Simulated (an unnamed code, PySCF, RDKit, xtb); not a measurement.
# Which structure has the formula CH3AuBCl?, part 2 of 2

Only the formula CH3AuBCl is given. Aim: find the structure of lowest free energy at 298.15 K, then its properties.

xtb, the unnamed code and PySCF; isolated molecules. The steps go on from the part before.

## Step 11: The ranking

Energies in kcal/mol from c285a; G adds the thermal terms to the CCSD(T)/def2-TZVP energy. The columns left of the relaxed level are at the tight-binding geometries.

```
label               SMILES     spin  GFN2-xTB  r2SCAN-D4/def2-SVP  PBE0-D3(BJ)/def2-SVP  HF/def2-TZVP  MP2/def2-TZVP  CCSD(T)/def2-TZVP     G  share at equilibrium     T1
c285a         C[B](Cl)[Au]  singlet       0.0                 0.0                   0.0           0.0            0.0                0.0   0.0               100.0 %  0.022
 c937  [Cl][BH][CH2][Au] ‡  singlet       5.6                18.1                  16.6           8.8           17.7               15.8  15.7               < 0.1 %  0.022
```

‡ marks the bonded skeleton alone, with all bonds drawn single: no Lewis structure was assigned that passes a check against the bond lengths.

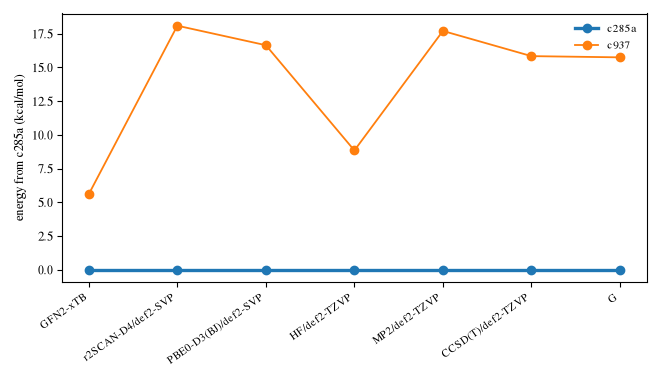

The finalists at each level, measured from c285a.

Lowest found: c285a, `C[B](Cl)[Au]`, a singlet of point group Cs. Bond lengths: C1–B3 1.559 Å, Au2–B3 2.008 Å, B3–Cl4 1.755 Å, C1–H5 1.100 Å, C1–H6 1.103 Å, C1–H7 1.103 Å. Angles: C1–B3–Au2 121.0°, C1–B3–Cl4 121.7°, Au2–B3–Cl4 117.3°, B3–C1–H5 113.4°, B3–C1–H6 109.5°, B3–C1–H7 109.4°, H5–C1–H6 109.4°, H5–C1–H7 109.3°, H6–C1–H7 105.6°.

```xyz
7

C    -0.9494   -0.5266    2.0648
Au    1.2582   -2.6705    1.5962
B    -0.1899   -1.4033    1.0232
Cl   -0.5598   -1.3268   -0.6910
H    -1.7167    0.1204    1.6143
H    -1.4187   -1.1784    2.8209
H    -0.2258    0.0954    2.6181
```

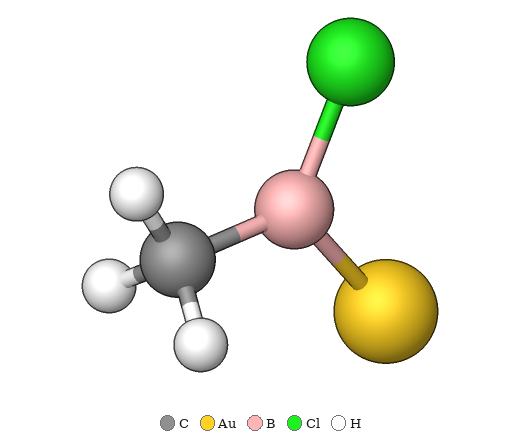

The lowest structure found, seen from a chosen angle (carbon grey, gold amber, boron pink, chlorine green, hydrogen white).

## Step 12: Density, orbitals and dipole (PBE0/def2-TZVPD)

Input file input.yaml:

```yaml
crystal:
  periodic: [false, false, false]
  atoms:
    - {symbol: C, position_ang: [-0.949419, -0.526628, 2.064772]}
    - {symbol: Au, position_ang: [1.258194, -2.670500, 1.596167]}
    - {symbol: B, position_ang: [-0.189892, -1.403265, 1.023198]}
    - {symbol: Cl, position_ang: [-0.559830, -1.326833, -0.691018]}
    - {symbol: H, position_ang: [-1.716708, 0.120437, 1.614341]}
    - {symbol: H, position_ang: [-1.418748, -1.178402, 2.820853]}
    - {symbol: H, position_ang: [-0.225786, 0.095430, 2.618144]}
basis:
  gaussian:
    orbitals: def2-TZVPD
hamiltonian:
  xc: pbe0
output: {forces: true, orbitals: {seedname: orbitals}}
```

Launch:

```console
$ dft run input.yaml --threads 2 --pin off --max-ram 4350MiB --events-out events.jsonl --progress --plain --runs-dir runs
```

Log, shortened:

```text
Warning: RAYON_NUM_THREADS=2 ignored (pool sized by the plan → 2); use --threads N
Functional definition: PBE0
  name "PBE0"
[...]
1211 factors; their error is unknown
[...]
mean field -17974.59032388 eV, -660.5540107878 hartree, gradient 3.6e-5 eV, S^2 0.000000; 0 other end points of the search recorded, 0 dependent functions left out
[...]
reference -17974.59036468 eV, -660.5540122870 hartree; 25, 25 occupied and 165, 165 virtual orbitals, 1211 factors
Total energy: -17974.59036468 eV, -660.5540122870 hartree
Atom 0 at    -0.949419    -0.526628     2.064772 Å, force    -0.043549     0.055999     0.091097 eV/Å
Atom 1 at     1.258194    -2.670500     1.596167 Å, force    -0.066766     0.058704    -0.024577 eV/Å
Atom 2 at    -0.189892    -1.403265     1.023198 Å, force    -0.001204     0.001923     0.004809 eV/Å
Atom 3 at    -0.559830    -1.326833    -0.691018 Å, force     0.011847     0.005799     0.107253 eV/Å
Atom 4 at    -1.716708     0.120437     1.614341 Å, force     0.180811    -0.151230     0.115236 eV/Å
Atom 5 at    -1.418748    -1.178402     2.820853 Å, force     0.099920     0.164500    -0.170718 eV/Å
Atom 6 at    -0.225786     0.095430     2.618144 Å, force    -0.181059    -0.135695    -0.123099 eV/Å
Dipole moment:     0.057492    -0.011686     0.267077 e Å
```

Wall time 5.4 s (2 threads of Intel Xeon at 2.70GHz, shared host).

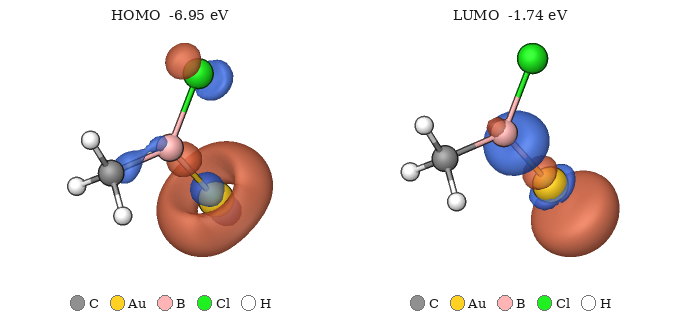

Frontier orbitals of this run, surfaces at ±0.2 Å^-3/2.

## Step 13: Frequencies after a tight-binding relaxation (GFN2-xTB)

Input file start.xyz:

```xyz
7
c285a
C     -0.949419    -0.526628     2.064772
Au     1.258194    -2.670500     1.596167
B     -0.189892    -1.403265     1.023198
Cl    -0.559830    -1.326833    -0.691018
H     -1.716708     0.120437     1.614341
H     -1.418748    -1.178402     2.820853
H     -0.225786     0.095430     2.618144
```

Launch:

```console
$ xtb start.xyz --gfn 2 --ohess tight
```

Log, shortened:

```text
* xtb version 6.7.1
[...]
          :  # basis functions                  31          :
[...]
          :  # electrons                        28          :
[...]
          :  Hamiltonian                  GFN2-xTB          :
[...]
          :  net charge                          0          :
          :  unpaired electrons                  0          :
[...]
   *** convergence criteria satisfied after 14 iterations ***
[...]
   *** GEOMETRY OPTIMIZATION CONVERGED AFTER 7 ITERATIONS ***
[...]
   *** convergence criteria satisfied after 3 iterations ***
[...]
         ::                     SUMMARY                     ::
         :::::::::::::::::::::::::::::::::::::::::::::::::::::
         :: total energy             -13.341048273957 Eh    ::
         :: gradient norm              0.000059110773 Eh/a0 ::
         :: HOMO-LUMO gap              3.385209312297 eV    ::
         ::.................................................::
         :: SCC energy               -13.416460468027 Eh    ::
         :: -> isotropic ES            0.028288461690 Eh    ::
         :: -> anisotropic ES          0.000488115401 Eh    ::
         :: -> anisotropic XC          0.000208047309 Eh    ::
         :: -> dispersion             -0.004324878894 Eh    ::
         :: repulsion energy           0.075412194070 Eh    ::
         :: add. restraining           0.000000000000 Eh    ::
         :: total charge              -0.000000000000 e     ::
         :::::::::::::::::::::::::::::::::::::::::::::::::::::
[...]
        14        2.0000           -0.3594140              -9.7802 (HOMO)
        15                         -0.2350095              -6.3949 (LUMO)
[...]
     #   Z          covCN         q      C6AA      α(0)
     1   6 C        3.687    -0.200    24.658     7.108
     2  79 Au       0.943     0.114   285.717    32.390
     3   5 B        2.618     0.252    18.042     7.188
     4  17 Cl       0.879    -0.282   108.121    15.907
     5   1 H        0.925     0.037     2.485     2.465
     6   1 H        0.924     0.039     2.462     2.454
     7   1 H        0.924     0.039     2.461     2.453
[...]
          | TOTAL ENERGY              -13.341048273961 Eh   |
          | TOTAL ENTHALPY            -13.293262188917 Eh   |
          | TOTAL FREE ENERGY         -13.332386371734 Eh   |
          | GRADIENT NORM               0.000059067237 Eh/α |
[...]
```

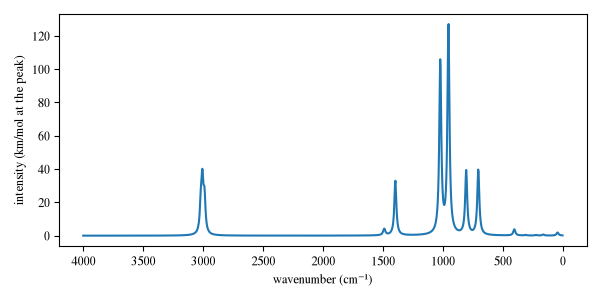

Harmonic infrared spectrum, unscaled, lines broadened by 10 cm⁻¹.

## Step 14: Electronic excitations (TD-B3LYP/def2-SVPD)

An in-house driver calls PySCF's response routines at TD-B3LYP/def2-SVPD; it has no typed input.

Log:

```text
coarse grid: 33032 points
cycle   1  E = -659.4051939527  dE = -1.035e+01  |g| = 2.018e+00  |ddm| = 1.278e+01
cycle   2  E = -632.4577342771  dE =  2.695e+01  |g| = 5.596e+00  |ddm| = 6.136e+01
cycle   3  E = -659.9917282101  dE = -2.753e+01  |g| = 1.299e+00  |ddm| = 6.119e+01
cycle   4  E = -660.4468899986  dE = -4.552e-01  |g| = 9.145e-01  |ddm| = 3.105e+00
cycle   5  E = -660.6335955472  dE = -1.867e-01  |g| = 1.634e-01  |ddm| = 1.501e+00
cycle   6  E = -660.6367923119  dE = -3.197e-03  |g| = 1.347e-01  |ddm| = 3.798e-01
cycle   7  E = -660.6409963499  dE = -4.204e-03  |g| = 2.335e-02  |ddm| = 1.916e-01
cycle   8  E = -660.6411426957  dE = -1.463e-04  |g| = 7.868e-03  |ddm| = 4.459e-02
cycle   9  E = -660.6411590803  dE = -1.638e-05  |g| = 2.861e-03  |ddm| = 1.167e-02
cycle  10  E = -660.6411613212  dE = -2.241e-06  |g| = 7.489e-04  |ddm| = 4.510e-03
final grid: 65872 points
cycle  11  E = -660.6411202491  dE =  2.212e-07  |g| = 1.291e-03  |ddm| = 4.732e-03
cycle  12  E = -660.6411192747  dE =  9.745e-07  |g| = 2.418e-03  |ddm| = 4.843e-03
cycle  13  E = -660.6411206218  dE = -1.347e-06  |g| = 2.799e-04  |ddm| = 3.240e-03
cycle  14  E = -660.6411206384  dE = -1.661e-08  |g| = 1.535e-05  |ddm| = 3.588e-04
cycle  15  E = -660.6411206385  dE = -5.730e-11  |g| = 2.836e-06  |ddm| = 2.395e-05
converged SCF energy = -660.6411206385

Static polarisability (au): isotropic 78.574, principal 59.402 76.435 99.884

Singlet excitations
state   eV       nm        f      main configurations
  1   4.0255    308.0   0.02517   H->L+1 0.97
  2   4.0749    304.3   0.17532   H->L 0.95
  3   4.9162    252.2   0.00000   H-1->L 0.99
  4   4.9303    251.5   0.00094   H-2->L 0.99
  5   5.2932    234.2   0.00035   H-3->L 0.57, H-1->L+1 0.41
  6   5.3771    230.6   0.00271   H-2->L+1 0.91
  7   5.4026    229.5   0.00035   H-1->L+1 0.54, H-3->L 0.33, H->L+2 0.11
  8   5.6218    220.5   0.00001   H-3->L+1 0.95

Triplet excitations (Tamm-Dancoff, eV): 3.3512 3.5866 4.7688
```

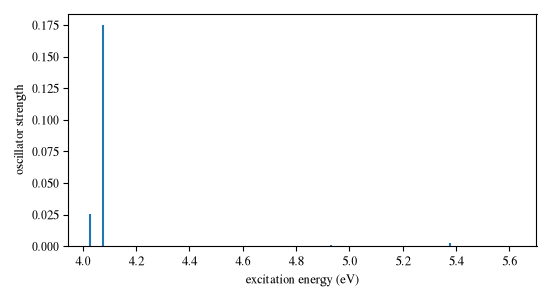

Vertical excitations as sticks.

The roots found:

```
excited state  energy (eV)  strength
            1        4.026    0.0252
            2        4.075    0.1753
            3        4.916    0.0000
            4        4.930    0.0009
            5        5.293    0.0003
            6        5.377    0.0027
            7        5.403    0.0003
            8        5.622    0.0000
```

## Step 15: The cation at the same geometry (PBE0/def2-TZVPD)

Edit input.yaml of step 12 so:

```diff
@@ -13,4 +13,7 @@
     orbitals: def2-TZVPD
+total_charge: 1
+magnetization:
+  spin_polarized: true
+  initial_magnetization: 1
 hamiltonian:
   xc: pbe0
-output: {forces: true, orbitals: {seedname: orbitals}}
```

Launch:

```console
$ dft run input.yaml --threads 2 --pin off --max-ram 4350MiB --events-out events.jsonl --progress --plain --runs-dir runs
```

Log:

```text
Warning: RAYON_NUM_THREADS=2 ignored (pool sized by the plan → 2); use --threads N
Functional definition: PBE0
  name "PBE0"
  parameter a = 0.25
  parameter kappa = 0.804
  parameter beta = 0.06672455060314922
  exchange = (1 - a)*pbe_x(kappa = kappa, mu = beta*pi^2/3) + a*exact_x
  correlation = pbe_c(beta = beta)
1211 factors; their error is unknown
mean field evaluation 1: about -17955.2132 eV, gradient 4.9e1 eV
mean field evaluation 2: about -17935.8796 eV, gradient 7.2e1 eV
mean field evaluation 4: about -17965.3641 eV, gradient 6.8e0 eV
mean field evaluation 8: about -17965.5521 eV, gradient 1.2e-1 eV
mean field evaluation 16: about -17965.6062 eV, gradient 2.7e-3 eV
mean field -17965.60621459 eV, -660.2238508608 hartree, gradient 5.6e-5 eV, S^2 0.753818; 0 other end points of the search recorded, 0 dependent functions left out
reference -17965.60625496 eV, -660.2238523443 hartree; 25, 24 occupied and 165, 166 virtual orbitals, 1211 factors
Total energy: -17965.60625496 eV, -660.2238523443 hartree
```

It took 7.5 s on 2 threads of Intel Xeon at 2.70GHz, shared host.

Difference from the parent: 8.98 eV.

## Step 16: The anion at the same geometry (PBE0/def2-TZVPD)

Edit input.yaml of step 15 so:

```diff
@@ -11,9 +11,6 @@
 basis:
-  gaussian:
-    orbitals: def2-TZVPD
-total_charge: 1
-magnetization:
-  spin_polarized: true
-  initial_magnetization: 1
-hamiltonian:
-  xc: pbe0
+  gaussian: {orbitals: def2-TZVPD}
+magnetization: {spin_polarized: true, initial_magnetization: 1}
+hamiltonian: {xc: pbe0}
+total_charge: -1
+scf: {lower_state_search: "off"}
```

Launch:

```console
$ dft run input.yaml --threads 2 --pin off --max-ram 4350MiB --events-out events.jsonl --progress --plain --runs-dir runs
```

Log, shortened:

```text
Warning: RAYON_NUM_THREADS=2 ignored (pool sized by the plan → 2); use --threads N
Functional definition: PBE0
  name "PBE0"
[...]
1211 factors; their error is unknown
[...]
mean field -17974.78146237 eV, -660.5610349977 hartree, gradient 2.8e-6 eV, S^2 0.753144; 0 other end points of the search recorded, 0 dependent functions left out
reference -17974.78150368 eV, -660.5610365156 hartree; 26, 25 occupied and 164, 165 virtual orbitals, 1211 factors
Total energy: -17974.78150368 eV, -660.5610365156 hartree
Checks for a lower state left out: stability, starts, cluster_reference, orbital_swaps, neighbouring_geometries, increment
```

Run time: 8.7 s. Hardware: 2 threads of Intel Xeon at 2.70GHz, shared host.

Parent less the species with the added electron: 0.19 eV.

## Step 17: The triplet at the same geometry (PBE0/def2-TZVPD)

Input file input.yaml:

```yaml
crystal:
  periodic: [false, false, false]
  atoms:
    - symbol: C
      position_ang: [-0.949419, -0.526628, 2.064772]
    - symbol: Au
      position_ang: [1.258194, -2.670500, 1.596167]
    - symbol: B
      position_ang: [-0.189892, -1.403265, 1.023198]
    - symbol: Cl
      position_ang: [-0.559830, -1.326833, -0.691018]
    - symbol: H
      position_ang: [-1.716708, 0.120437, 1.614341]
    - symbol: H
      position_ang: [-1.418748, -1.178402, 2.820853]
    - symbol: H
      position_ang: [-0.225786, 0.095430, 2.618144]
basis:
  gaussian:
    orbitals: def2-TZVPD
hamiltonian:
  xc: {name: PBE0}
magnetization:
  spin_polarized: true
  initial_magnetization: 2
```

Launch:

```console
$ dft run input.yaml --threads 2 --pin off --max-ram 4350MiB --events-out events.jsonl --progress --plain --runs-dir runs
```

Log:

```text
Warning: RAYON_NUM_THREADS=2 ignored (pool sized by the plan → 2); use --threads N
Functional definition: PBE0
  name "PBE0"
  parameter a = 0.25
  parameter kappa = 0.804
  parameter beta = 0.06672455060314922
  exchange = (1 - a)*pbe_x(kappa = kappa, mu = beta*pi^2/3) + a*exact_x
  correlation = pbe_c(beta = beta)
1211 factors; their error is unknown
mean field evaluation 1: about -17961.6101 eV, gradient 4.3e1 eV
mean field evaluation 2: about -17912.9151 eV, gradient 9.4e1 eV
mean field evaluation 4: about -17970.6307 eV, gradient 9.7e0 eV
mean field evaluation 8: about -17971.0221 eV, gradient 1.6e-1 eV
mean field evaluation 16: about -17971.0768 eV, gradient 1.4e-3 eV
mean field evaluation 32: about -17971.2722 eV, gradient 2.0e-1 eV
mean field -17971.27294307 eV, -660.4320992917 hartree, gradient 7.7e-6 eV, S^2 2.003991; 3 other end points of the search recorded, 0 dependent functions left out
reference -17971.27298750 eV, -660.4321009242 hartree; 26, 24 occupied and 164, 166 virtual orbitals, 1211 factors
Total energy: -17971.27298750 eV, -660.4321009242 hartree
```

Wall time 27 s (2 threads of Intel Xeon at 2.70GHz, shared host); peak memory 0.82 GiB.

It lies 3.32 eV above the singlet.

## Step 18: Results

What follows sums up all 2 parts.

```
                                                       quantity                                                                     value
                                         lowest structure found                                                 C[B](Cl)[Au], singlet, Cs
                                                  next finalist                   [Cl][BH][CH2][Au] ‡, singlet, 15.7 kcal/mol higher in G
                      share at equilibrium, among the finalists                                                                   100.0 %
                                                         funnel  35 starts, 18 minima at GFN2-xTB, 10 screening runs, 3 relaxed, 2 ranked
harmonic wavenumbers, lowest and highest (PBE0-D3(BJ)/def2-SVP)                                                          28 and 3165 cm⁻¹
                            rotational constants, same geometry                                             0.1833, 0.04606, 0.03706 cm⁻¹
                                dipole moment (PBE0/def2-TZVPD)                                                                    1.31 D
                                  HOMO energy (PBE0/def2-TZVPD)                                                                  -6.95 eV
                                  LUMO energy (PBE0/def2-TZVPD)                                                                  -1.74 eV
                                HOMO–LUMO gap (PBE0/def2-TZVPD)                                                                   5.21 eV
                         lowest excitation (TD-B3LYP/def2-SVPD)                                                       4.03 eV (f = 0.025)
                   strongest of the states computed, same level                                                       4.07 eV (f = 0.175)
            lowest triplet excitation, same level, Tamm-Dancoff                                                                   3.35 eV
                                     vertical ionisation energy                                                                   8.98 eV
                                     vertical electron affinity                                                                   0.19 eV
                                  vertical triplet less singlet                                                                  +3.32 eV
```

In words: `C[B](Cl)[Au]` comes out lowest. Among the finalists first place is clear (15.7 kcal/mol); structures outside the list aren't covered. GFN2-xTB, r2SCAN-D4/def2-SVP, PBE0-D3(BJ)/def2-SVP, HF/def2-TZVP and MP2/def2-TZVP already put its bonding pattern lowest among the structures in one piece. A large T1 diagnostic among the finalists warns that one reference determinant may not suffice. It concerns: the winner; the finalist [Cl][BH][CH2][Au] ‡ (singlet). Spin-orbit coupling, which matters for elements this heavy, is left out. The search is not exhaustive (a finite list of starts, one conformer a finalist), so a lower isomer can't be ruled out. Patterns outside the rules of the enumeration were met only by chance.

‡ marks the bonded skeleton alone, with all bonds drawn single: no Lewis structure was assigned that passes a check against the bond lengths.
